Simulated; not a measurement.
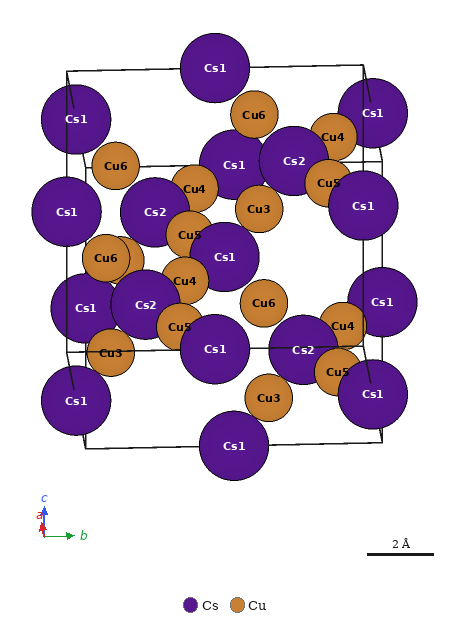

*The structure as given in the input (spheres-only view of the cell 4 times as large as that of the calculation, set on its symmetry axes, seen at an oblique angle; atoms are numbered from 1 in the order of the input).*

## CsCu2: geometry relaxation (part 1 of 2)

The run: geometry relaxation of CsCu2 (6 atoms in the cell). Method and program: DFT PBE, scalar-relativistic, plane waves, PAW, no spin polarisation.

The structure was made by swapping elements on the sites of another compound; it need not be a known phase. It belongs to a series of runs on one base structure; here: beta-cristobalite type (Fd-3m, No. 227). Figures and captions count atoms from 1; the log counts them from 0 in places.

**What the program printed**
```
Engine: dft, aarch64-unknown-linux-gnu
Pseudopotentials: kind: paw
Pseudopotential: Cs, paw, valence charge 9, recommended cutoff 420 eV (normal), Cs.paw
Pseudopotential: Cu, paw, valence charge 19, recommended cutoff 420 eV (normal), Cu.paw
Functional definition: PBE
  parameter kappa = 0.804
  parameter beta = 0.06672455060314922
  exchange = pbe_x(kappa = kappa, mu = beta*pi^2/3)
  correlation = pbe_c(beta = beta)
Crystal: 6 atoms, lattice volume = 191.355 Å³
Basis set: ecut = 420 eV, 3719 PW (Γ), exchange–correlation on 90×90×90 points (8 copies of the dense FFT grid, shifted against one another)
Bands: 57, of which v1, the nominal top of the filled ones, is band 47 counted from 1 (46 counted from 0)
Symmetry: 48 space group operations
Space group: Fd-3m (ITA 227), of the structure as read, at distance tolerance 5.8e-5 Å
k-points: 8 of 64
Non-local potential: Cs, projectors of the file, l = 0: 3, l = 1: 2, l = 2: 2, l = 3: 2
Non-local potential: Cu, projectors of the file, l = 0: 3, l = 1: 2, l = 2: 3, l = 3: 1
PAW form: soft (Blöchl's): semilocal exchange-correlation on the pseudo side does not see the compensation charge
PAW one-centre angular grid: Cs, 194 points (default); XC on 64 Gauss nodes
PAW one-centre angular grid: Cu, 590 points (default); XC on 64 Gauss nodes
Initial density: superposition of atomic densities (neutral atoms: chi_scale 0, normalization atom), corrected by the library's trained network
Initial wavefunctions: pseudopotential atomic-orbital guess
Functional: x = pbe(κ = 0.804, μ = 0.2195149727645171), c = pbe(β = 0.06672455060314922)
SCF iter   1: F=—  HF=-50989.260125 eV  |F-HF|=—  |Δ(HF+E_count)|=         —  Δρ=2.85e0  dr2=3.78e4  ethr=1.77e-3  ⟨swp⟩=56.9  Hψ=13152  notcnv=2  defer=22
preconditioner: auto → LDOS  [metal: Δε(μ)=0.010 eV  Ē_g=20.651 eV  σ=0.100 eV  W_gap=0.06  n_scr=58 (ndim 8)  ℏωp=25.5 eV  f_vac=0.647  D(μ)=81.38/eV (n_scr^D=2132)  β→1.0]
SCF iter   2: F=—  HF=-43791.566889 eV  |F-HF|=—  |Δ(HF+E_count)|=    7.20e3  Δρ=3.33e0  dr2=1.90e4  ethr=1.77e-3  ⟨swp⟩=23.4  Hψ=11246  notcnv=0  defer=34
SCF iter   3: F=—  HF=-38663.059778 eV  |F-HF|=—  |Δ(HF+E_count)|=    5.13e3  Δρ=1.07e0  dr2=1.18e3  ethr=1.77e-3  ⟨swp⟩=23.1  Hψ=10827  notcnv=0  defer=30
SCF iter   4: F=—  HF=-37967.834952 eV  |F-HF|=—  |Δ(HF+E_count)|=    6.95e2  Δρ=4.61e-1  dr2=3.38e2  ethr=1.77e-3  ⟨swp⟩=9.1  Hψ=2046  notcnv=0  defer=23
SCF iter   5: F=—  HF=-37838.988259 eV  |F-HF|=—  |Δ(HF+E_count)|=    1.29e2  Δρ=2.50e-1  dr2=1.00e2  ethr=1.77e-3  ⟨swp⟩=7.5  Hψ=1493  notcnv=0  defer=19
SCF iter   6: F=—  HF=-37810.949750 eV  |F-HF|=—  |Δ(HF+E_count)|=    2.80e1  Δρ=6.60e-2  dr2=9.99e0  ethr=1.77e-3  ⟨swp⟩=7.0  Hψ=1597  notcnv=0  defer=20
SCF iter   7: F=—  HF=-37805.715719 eV  |F-HF|=—  |Δ(HF+E_count)|=    5.23e0  Δρ=1.80e-2  dr2=5.70e-1  ethr=1.77e-3  ⟨swp⟩=6.1  Hψ=1130  notcnv=0  defer=22
SCF iter   8: F=—  HF=-37805.513837 eV  |F-HF|=—  |Δ(HF+E_count)|=   2.02e-1  Δρ=5.07e-3  dr2=6.09e-2  ethr=6.06e-4  ⟨swp⟩=5.4  Hψ=1023  notcnv=0  defer=21
SCF iter   9: F=—  HF=-37805.563212 eV  |F-HF|=—  |Δ(HF+E_count)|=   4.94e-2  Δρ=4.15e-3  dr2=1.88e-2  ethr=6.48e-5  ⟨swp⟩=4.9  Hψ=925  notcnv=0  defer=22
SCF iter  10: F=—  HF=-37805.560820 eV  |F-HF|=—  |Δ(HF+E_count)|=   2.39e-3  Δρ=1.69e-3  dr2=3.99e-3  ethr=2.00e-5  ⟨swp⟩=2.5  Hψ=703  notcnv=0  defer=22
SCF iter  11: F=—  HF=-37805.560198 eV  |F-HF|=—  |Δ(HF+E_count)|=   6.22e-4  Δρ=3.09e-4  dr2=1.71e-4  ethr=4.24e-6  ⟨swp⟩=2.1  Hψ=664  notcnv=0  defer=21
SCF iter  12: F=—  HF=-37805.560202 eV  |F-HF|=—  |Δ(HF+E_count)|=   4.16e-6  Δρ=2.70e-5  dr2=4.96e-6  ethr=1.81e-7  ⟨swp⟩=2.0  Hψ=680  notcnv=0  defer=21
SCF iter  13: F=—  HF=-37805.560300 eV  |F-HF|=—  |Δ(HF+E_count)|=   9.84e-5  Δρ=1.21e-5  dr2=2.96e-7  ethr=5.28e-9  ⟨swp⟩=3.2  Hψ=675  notcnv=0  defer=21
SCF iter  14: F=-37805.560300 eV  HF=-37805.560300 eV  |F-HF|=1.83e-9  |Δ(HF+E_count)|=   7.88e-8  Δρ=1.65e-6  dr2=6.01e-9  ethr=1.06e-10  ⟨swp⟩=19.9  Hψ=3363  notcnv=0
SCF 1 converged in 14 iterations: F = -37805.560300 eV  dr2 = 6.01e-9
  greatest PAW one-centre occupation: 1.000 electrons in one spin orbital (limit 2), on the Cu atom at site 5 (counted from 0), in its partial waves of l = 0
relax step   1: F+E_penalty+E_count = -37805.56030043 eV  Δ(F+E_penalty+E_count) = +0.000e0 eV  max|allowed force component| = 2.390e-17 eV/Å  Δτ_max = 0.0000 Å  P = +49.411 GPa  Ω = 191.355 Å³  (14 SCF iters, dr2 threshold 1.00e-7 eV, accepted)
Crystal: 6 atoms, lattice volume = 220.727 Å³
Basis set: ecut = 420 eV, 4285 PW (Γ), exchange–correlation on 90×90×90 points (8 copies of the dense FFT grid, shifted against one another)
Initial density: handed on by an earlier stage of this run
Initial wavefunctions: those handed on with the density
iter 1 solved again at ethr=8.99e-4 eV; its pass at ethr=3.10e-3 eV (dr2=8.45e-1 eV) is discarded
SCF iter   1: F=—  HF=-37812.912077 eV  |F-HF|=—  |Δ(HF+E_count)|=         —  Δρ=2.20e-2  dr2=8.57e-1  ethr=8.99e-4  ⟨swp⟩=1.0  Hψ=2445  notcnv=0
preconditioner: auto → LDOS  [metal: Δε(μ)=0.098 eV  Ē_g=8.976 eV  σ=0.100 eV  W_gap=0.49  n_scr=58 (ndim 8)  ℏωp=19.0 eV  f_vac=0.396  D(μ)=6.54/eV (n_scr^D=58)  β→1.0]
SCF iter   2: F=—  HF=-37813.924572 eV  |F-HF|=—  |Δ(HF+E_count)|=    1.01e0  Δρ=6.70e-2  dr2=5.62e0  ethr=8.99e-4  ⟨swp⟩=4.0  Hψ=1217  notcnv=0  recentre
SCF iter   3: F=—  HF=-37812.765221 eV  |F-HF|=—  |Δ(HF+E_count)|=    1.16e0  Δρ=1.03e-2  dr2=1.89e-1  ethr=8.99e-4  ⟨swp⟩=3.0  Hψ=1177  notcnv=0  defer=25
SCF iter   4: F=—  HF=-37812.724889 eV  |F-HF|=—  |Δ(HF+E_count)|=   4.03e-2  Δρ=1.79e-3  dr2=3.40e-3  ethr=2.01e-4  ⟨swp⟩=2.0  Hψ=767  notcnv=0  defer=25
SCF iter   5: F=—  HF=-37812.726577 eV  |F-HF|=—  |Δ(HF+E_count)|=   1.69e-3  Δρ=2.29e-4  dr2=8.70e-5  ethr=3.62e-6  ⟨swp⟩=2.0  Hψ=630  notcnv=0  defer=25
SCF iter   6: F=—  HF=-37812.726708 eV  |F-HF|=—  |Δ(HF+E_count)|=   1.32e-4  Δρ=8.52e-5  dr2=1.69e-5  ethr=9.26e-8  ⟨swp⟩=2.0  Hψ=713  notcnv=0  defer=25
SCF iter   7: F=—  HF=-37812.726712 eV  |F-HF|=—  |Δ(HF+E_count)|=   3.71e-6  Δρ=1.59e-5  dr2=1.02e-6  ethr=1.79e-8  ⟨swp⟩=2.0  Hψ=619  notcnv=0  defer=25
SCF iter   8: F=-37812.726712 eV  HF=-37812.726712 eV  |F-HF|=1.64e-8  |Δ(HF+E_count)|=   7.49e-8  Δρ=3.26e-6  dr2=4.31e-8  ethr=6.38e-10  ⟨swp⟩=11.9  Hψ=2213  notcnv=0
SCF 2 converged in 8 iterations: F = -37812.726712 eV  dr2 = 4.31e-8
  greatest PAW one-centre occupation: 1.000 electrons in one spin orbital (limit 2), on the Cu atom at site 4 (counted from 0), in its partial waves of l = 0
relax step   2: F+E_penalty+E_count = -37812.72671208 eV  Δ(F+E_penalty+E_count) = -7.166e0 eV  max|allowed force component| = 4.780e-17 eV/Å  Δτ_max = 0.0000 Å  P = +30.462 GPa  Ω = 220.727 Å³  energy of the carried Pulay correction = -6.352e-3 eV  (8 SCF iters, dr2 threshold 6.00e-7 eV, accepted)
[... from here on the SCF iterations and repeated set-up lines of each step are left out, up to the last step ...]
SCF 3 converged in 8 iterations: F = -37817.598000 eV  dr2 = 5.10e-8
relax step   3: F+E_penalty+E_count = -37817.59799985 eV  Δ(F+E_penalty+E_count) = -4.871e0 eV  max|allowed force component| = 2.621e-17 eV/Å  Δτ_max = 0.0000 Å  P = +19.359 GPa  Ω = 252.961 Å³  energy of the carried Pulay correction = -1.237e-2 eV  (8 SCF iters, dr2 threshold 6.00e-7 eV, accepted)
SCF 4 converged in 9 iterations: F = -37821.018674 eV  dr2 = 2.75e-7
relax step   4: F+E_penalty+E_count = -37821.01867399 eV  Δ(F+E_penalty+E_count) = -3.421e0 eV  max|allowed force component| = 3.229e-18 eV/Å  Δτ_max = 0.0000 Å  P = +11.494 GPa  Ω = 289.133 Å³  energy of the carried Pulay correction = -1.817e-2 eV  (9 SCF iters, dr2 threshold 6.00e-7 eV, accepted)
SCF 5 converged in 8 iterations: F = -37822.886050 eV  dr2 = 1.67e-7
relax step   5: F+E_penalty+E_count = -37822.88605002 eV  Δ(F+E_penalty+E_count) = -1.867e0 eV  max|allowed force component| = 8.095e-18 eV/Å  Δτ_max = 0.0000 Å  P = +3.843 GPa  Ω = 327.571 Å³  energy of the carried Pulay correction = -2.349e-2 eV  (8 SCF iters, dr2 threshold 6.00e-7 eV, accepted)
SCF 6 converged in 8 iterations: F = -37823.060756 eV  dr2 = 4.73e-7
relax step   6: F+E_penalty+E_count = -37823.06075590 eV  Δ(F+E_penalty+E_count) = -1.747e-1 eV  max|allowed force component| = 9.541e-18 eV/Å  Δτ_max = 0.0000 Å  P = -1.483 GPa  Ω = 350.966 Å³  energy of the carried Pulay correction = -2.637e-2 eV  (8 SCF iters, dr2 threshold 6.00e-7 eV, accepted)
SCF 7 converged in 7 iterations: F = -37823.090567 eV  dr2 = 5.40e-7
relax step   7: F+E_penalty+E_count = -37823.09056672 eV  Δ(F+E_penalty+E_count) = -2.981e-2 eV  max|allowed force component| = 7.806e-18 eV/Å  Δτ_max = 0.0000 Å  P = +0.120 GPa  Ω = 344.121 Å³  energy of the carried Pulay correction = -2.555e-2 eV  (7 SCF iters, dr2 threshold 6.00e-7 eV, accepted)
SCF 8 converged in 10 iterations: F = -37825.305533 eV  dr2 = 3.97e-10
relax step   8: F+E_penalty+E_count = -37825.30553342 eV  Δ(F+E_penalty+E_count) = -2.215e0 eV  max|allowed force component| = 9.445e-18 eV/Å  Δτ_max = 0.0000 Å  P = +9.019 GPa  Ω = 344.121 Å³  stress off target by 9.02e0 GPa  SCF on the basis re-selected at this cell (its energy is not comparable with the rows above)  (10 SCF iters)
SCF 9 converged in 10 iterations: F = -37827.051599 eV  dr2 = 1.19e-8
relax step   9: F+E_penalty+E_count = -37827.05159922 eV  Δ(F+E_penalty+E_count) = -1.746e0 eV  max|allowed force component| = 6.939e-18 eV/Å  Δτ_max = 0.0000 Å  P = +6.698 GPa  Ω = 380.098 Å³  energy of the carried Pulay correction = -5.667e-3 eV  (10 SCF iters, dr2 threshold 6.00e-7 eV, accepted)
SCF 10 converged in 9 iterations: F = -37828.634037 eV  dr2 = 2.28e-8
relax step  10: F+E_penalty+E_count = -37828.63403715 eV  Δ(F+E_penalty+E_count) = -1.582e0 eV  max|allowed force component| = 1.340e-17 eV/Å  Δτ_max = 0.0000 Å  P = +4.515 GPa  Ω = 426.057 Å³  energy of the carried Pulay correction = -1.474e-2 eV  (9 SCF iters, dr2 threshold 6.00e-7 eV, accepted)
SCF 11 converged in 9 iterations: F = -37829.728303 eV  dr2 = 1.28e-7
relax step  11: F+E_penalty+E_count = -37829.72830299 eV  Δ(F+E_penalty+E_count) = -1.094e0 eV  max|allowed force component| = 2.698e-18 eV/Å  Δτ_max = 0.0000 Å  P = +2.657 GPa  Ω = 475.580 Å³  energy of the carried Pulay correction = -2.285e-2 eV  (9 SCF iters, dr2 threshold 6.00e-7 eV, accepted)
SCF 12 converged in 9 iterations: F = -37830.278844 eV  dr2 = 4.64e-8
relax step  12: F+E_penalty+E_count = -37830.27884364 eV  Δ(F+E_penalty+E_count) = -5.505e-1 eV  max|allowed force component| = 8.095e-18 eV/Å  Δτ_max = 0.0000 Å  P = +0.666 GPa  Ω = 528.798 Å³  energy of the carried Pulay correction = -3.013e-2 eV  (9 SCF iters, dr2 threshold 6.00e-7 eV, accepted)
SCF 13 converged in 8 iterations: F = -37830.307881 eV  dr2 = 1.58e-7
relax step  13: F+E_penalty+E_count = -37830.30788071 eV  Δ(F+E_penalty+E_count) = -2.904e-2 eV  max|allowed force component| = 1.012e-17 eV/Å  Δτ_max = 0.0000 Å  P = -0.185 GPa  Ω = 549.354 Å³  energy of the carried Pulay correction = -3.263e-2 eV  (8 SCF iters, dr2 threshold 6.00e-7 eV, accepted)
SCF 14 converged in 11 iterations: F = -37830.948270 eV  dr2 = 1.01e-9
relax step  14: F+E_penalty+E_count = -37830.94827035 eV  Δ(F+E_penalty+E_count) = -6.404e-1 eV  max|allowed force component| = 4.722e-18 eV/Å  Δτ_max = 0.0000 Å  P = +1.855 GPa  Ω = 549.354 Å³  stress off target by 1.86e0 GPa  SCF on the basis re-selected at this cell (its energy is not comparable with the rows above)  (11 SCF iters)
SCF 15 converged in 9 iterations: F = -37831.417429 eV  dr2 = 2.97e-7
relax step  15: F+E_penalty+E_count = -37831.41742880 eV  Δ(F+E_penalty+E_count) = -4.692e-1 eV  max|allowed force component| = 5.493e-18 eV/Å  Δτ_max = 0.0000 Å  P = +1.361 GPa  Ω = 596.950 Å³  energy of the carried Pulay correction = -4.093e-3 eV  (9 SCF iters, dr2 threshold 6.00e-7 eV, accepted)
SCF 16 converged in 9 iterations: F = -37831.839013 eV  dr2 = 3.62e-7
relax step  16: F+E_penalty+E_count = -37831.83901337 eV  Δ(F+E_penalty+E_count) = -4.216e-1 eV  max|allowed force component| = 3.277e-18 eV/Å  Δτ_max = 0.0000 Å  P = +0.886 GPa  Ω = 658.715 Å³  energy of the carried Pulay correction = -1.182e-2 eV  (9 SCF iters, dr2 threshold 6.00e-7 eV, accepted)
SCF 17 converged in 9 iterations: F = -37832.104337 eV  dr2 = 1.14e-7
relax step  17: F+E_penalty+E_count = -37832.10433720 eV  Δ(F+E_penalty+E_count) = -2.653e-1 eV  max|allowed force component| = 7.565e-18 eV/Å  Δτ_max = 0.0000 Å  P = +0.436 GPa  Ω = 724.601 Å³  energy of the carried Pulay correction = -1.890e-2 eV  (9 SCF iters, dr2 threshold 6.00e-7 eV, accepted)
SCF 18 converged in 9 iterations: F = -37832.170237 eV  dr2 = 1.40e-7
relax step  18: F+E_penalty+E_count = -37832.17023673 eV  Δ(F+E_penalty+E_count) = -6.590e-2 eV  max|allowed force component| = 4.433e-18 eV/Å  Δτ_max = 0.0000 Å  P = -0.132 GPa  Ω = 794.739 Å³  energy of the carried Pulay correction = -2.535e-2 eV  (9 SCF iters, dr2 threshold 4.76e-7 eV, accepted)
Basis set: ecut = 420 eV, 15593 PW (Γ), exchange–correlation on 144×144×144 points (8 copies of the dense FFT grid, shifted against one another)
iter 1 solved again at ethr=4.47e-6 eV; its pass at ethr=3.10e-3 eV (dr2=4.20e-3 eV) is discarded
SCF iter   1: F=—  HF=-37831.957722 eV  |F-HF|=—  |Δ(HF+E_count)|=         —  Δρ=2.14e-3  dr2=4.54e-3  ethr=4.47e-6  ⟨swp⟩=2.2  Hψ=3038  notcnv=0
preconditioner: auto → LDOS  [metal: Δε(μ)=0.002 eV  Ē_g=5.176 eV  σ=0.100 eV  W_gap=0.01  n_scr=112 (ndim 8)  ℏωp=10.0 eV  f_vac=0.655  D(μ)=23.09/eV (n_scr^D=168)  β→1.0]
SCF iter   2: F=—  HF=-37832.385579 eV  |F-HF|=—  |Δ(HF+E_count)|=   4.28e-1  Δρ=5.37e-3  dr2=1.33e-1  ethr=4.47e-6  ⟨swp⟩=3.0  Hψ=1169  notcnv=0  recentre
SCF iter   3: F=—  HF=-37832.238233 eV  |F-HF|=—  |Δ(HF+E_count)|=   1.47e-1  Δρ=2.40e-3  dr2=2.25e-2  ethr=4.47e-6  ⟨swp⟩=3.0  Hψ=1145  notcnv=0  defer=19
SCF iter   4: F=—  HF=-37832.347331 eV  |F-HF|=—  |Δ(HF+E_count)|=   1.09e-1  Δρ=1.66e-4  dr2=3.09e-4  ethr=4.47e-6  ⟨swp⟩=3.0  Hψ=902  notcnv=0  defer=19
SCF iter   5: F=—  HF=-37832.351786 eV  |F-HF|=—  |Δ(HF+E_count)|=   4.46e-3  Δρ=1.41e-4  dr2=1.27e-4  ethr=3.29e-7  ⟨swp⟩=2.4  Hψ=636  notcnv=0  defer=19
SCF iter   6: F=—  HF=-37832.351564 eV  |F-HF|=—  |Δ(HF+E_count)|=   2.22e-4  Δρ=5.11e-5  dr2=1.54e-5  ethr=1.36e-7  ⟨swp⟩=2.0  Hψ=609  notcnv=0  defer=19
SCF iter   7: F=—  HF=-37832.351767 eV  |F-HF|=—  |Δ(HF+E_count)|=   2.02e-4  Δρ=2.43e-5  dr2=7.43e-6  ethr=1.64e-8  ⟨swp⟩=2.0  Hψ=604  notcnv=0  defer=19
SCF iter   8: F=—  HF=-37832.351657 eV  |F-HF|=—  |Δ(HF+E_count)|=   1.10e-4  Δρ=2.09e-5  dr2=3.67e-6  ethr=7.90e-9  ⟨swp⟩=2.0  Hψ=572  notcnv=0
SCF iter   9: F=—  HF=-37832.351656 eV  |F-HF|=—  |Δ(HF+E_count)|=   5.38e-7  Δρ=2.35e-6  dr2=4.79e-8  ethr=3.91e-9  ⟨swp⟩=2.5  Hψ=675  notcnv=0
SCF iter  10: F=-37832.351656 eV  HF=-37832.351656 eV  |F-HF|=8.51e-10  |Δ(HF+E_count)|=   3.71e-7  Δρ=3.43e-7  dr2=1.16e-9  ethr=4.09e-12  ⟨swp⟩=13.0  Hψ=2308  notcnv=0
SCF 19 converged in 10 iterations: F = -37832.351656 eV  dr2 = 1.16e-9
relax step  19: F+E_penalty+E_count = -37832.35165608 eV  Δ(F+E_penalty+E_count) = -1.814e-1 eV  max|allowed force component| = 4.433e-18 eV/Å  Δτ_max = 0.0000 Å  P = +0.363 GPa  Ω = 794.739 Å³  stress off target by 3.63e-1 GPa  SCF on the basis re-selected at this cell (its energy is not comparable with the rows above)  (10 SCF iters)
```

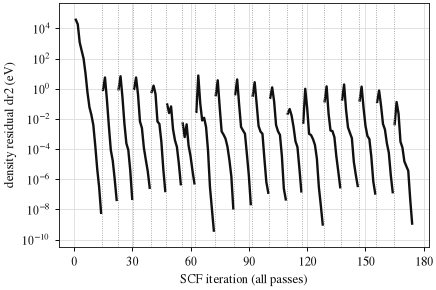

*Convergence of the self-consistent field: density residual dr2 against the SCF iteration. The dotted lines part the SCF passes of the relaxation: geometry steps, rejected trials and re-solves on a re-selected basis.*

The 19 passes take 7 to 14 iterations each, 174 in all.

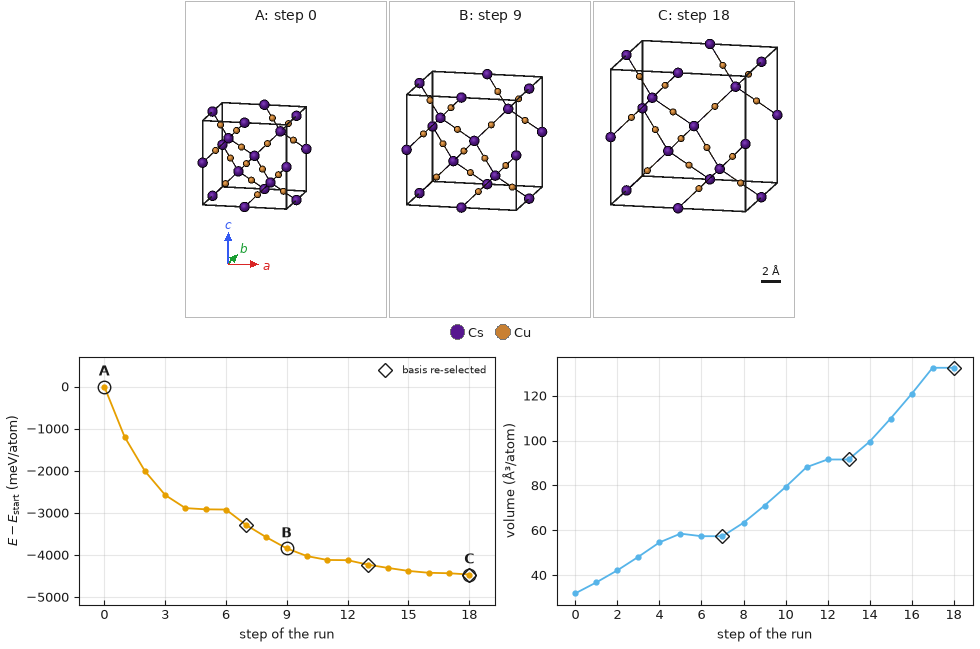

*Frames of the relaxation (ball-and-stick view of the cell 4 times as large as that of the calculation, set on its symmetry axes, seen slightly off an axis) above the curves, on which the letters mark them (the first geometry is step 0 here and step 1 in the log).*

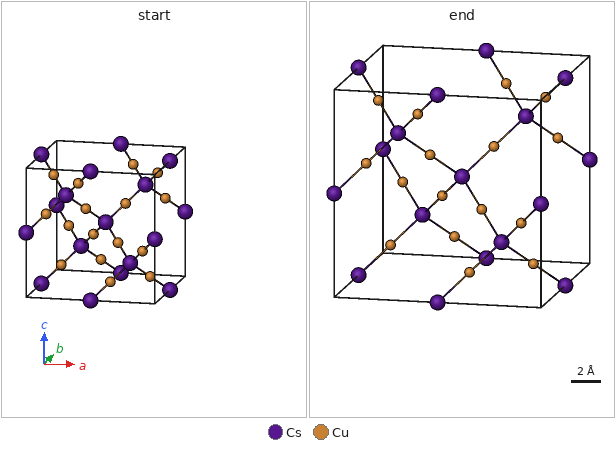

*Before (left) and after (right) the relaxation, at one scale (ball-and-stick view of the cell 4 times as large as that of the calculation, set on its symmetry axes, seen slightly off an axis).*

The energy falls by 4435 meV per atom in 15 geometry steps. All forces vanish by symmetry, so only the cell relaxes. Pressure: 49.41 GPa at the start and 0.36 GPa at the end. 2 further SCFs at an unchanged geometry re-selected the plane-wave basis for the new cell. The atoms keep their places relative to the cell (all moves are under 0.005 Å). Cell: a = b = c 9.147 → 14.704 Å (+60.7 %). Volume +315.3 %. Distances before and after: Cs1–Cu3 1.980 → 3.183 Å. The space group stays Fd-3m (No. 227). The energy change given includes the shifts at the re-selections in mid-walk, which come without any move. A last SCF at the same geometry on a re-selected plane-wave basis shifts the energy by −30.2 meV per atom. (Atoms are counted from 1 in the order of the input.)

The PBE cell relaxation behind this (6 atoms in its input) took 5 min on one thread of Arm Neoverse V2, with a peak memory of 0.99 GiB. Command: `dft run input.yaml --threads 1 --pin off --max-ram 2560MiB --backend cpu --events-out ev --progress --plain --runs-dir out`. The host was shared, and the program was a development build.
